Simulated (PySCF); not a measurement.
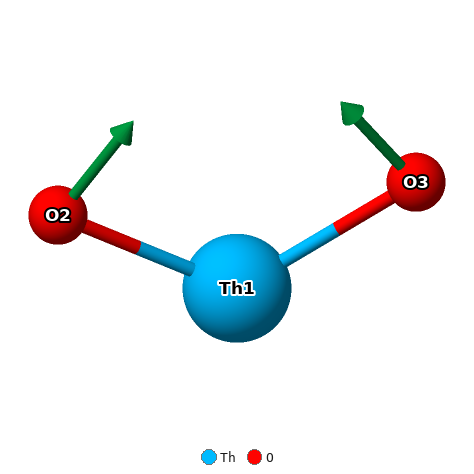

The arrows show one normal mode. The species is neutral and a spin singlet. Harmonic vibrations computed with RKS-based BP86, Th Stuttgart RSC 1997 with ECP60, O def2-TZVP; scalar-relativistic core potentials; density fitting (PySCF 2.14.0) at a stationary point of the same level.

### What kind of motion is it?

Mostly O–Th–O bending.

### Estimate its harmonic wavenumber.

149 cm⁻¹, symmetry a1 in C2v, infrared intensity 28 km/mol; it is mode 1 of 3 counted from the lowest.

The search tried a few shapes and spins; others may lie lower.

Run time: the PySCF run behind this (3 atoms in its input) needed 37 s of wall time on 4 threads (processor not recorded).
